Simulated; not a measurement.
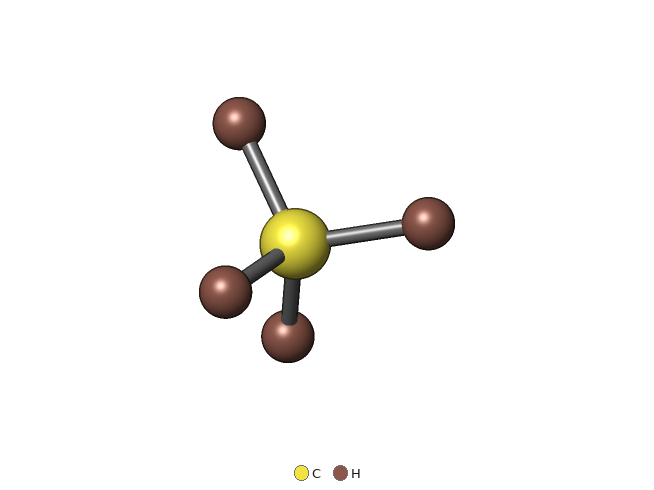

Harmonic vibrations computed with RKS PBE0-D4/def2-TZVP at a stationary point of the same level.

Is this a minimum or a saddle point?

A minimum: no imaginary frequency, and the lowest mode lies at 1326 cm⁻¹.

How many vibrational modes are there, and where do they lie?

9 modes: 1326, 1326, 1326, 1551, 1551, 3047, 3168, 3168, 3168 cm⁻¹.

Time and hardware: the PBE0-D4/def2-TZVP vibrational analysis behind this (5 atoms in its input) needed 0.85 s of wall time on 8 threads of Arm Neoverse V2. The host was shared with other jobs. The program was a development build.
